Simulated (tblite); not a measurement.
```xyz
2
charge 1, multiplicity 5
Fe    0.9035   -0.0035   -0.0022
H    -0.9007    0.0047   -0.0120
```

What structure does this define?

The species is FeH(+). Its SMILES string is `[FeH+]`. The point group is C∞v. It is an open-shell species.

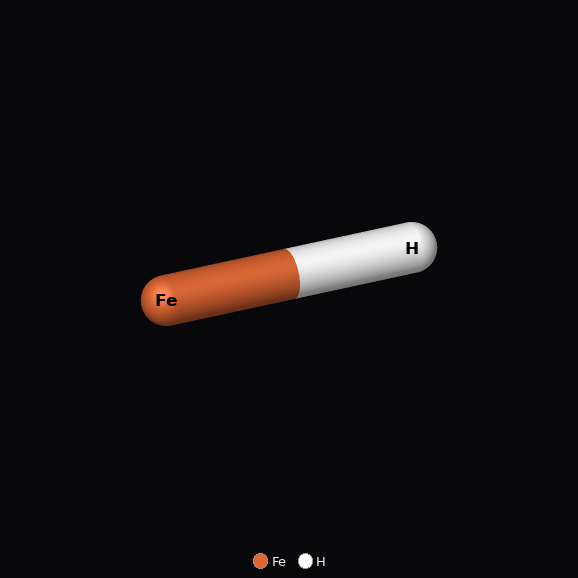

The spin state was imposed, and no run here compares it with a lower spin, which may lie lower.

(Drawn from a calculation with tblite.)

The GFN2-xTB harmonic vibrations run behind this (2 atoms in its input) took 0.01 s on one thread of Arm Neoverse V2, with a peak memory of 0.18 GiB. The host was shared with other jobs.
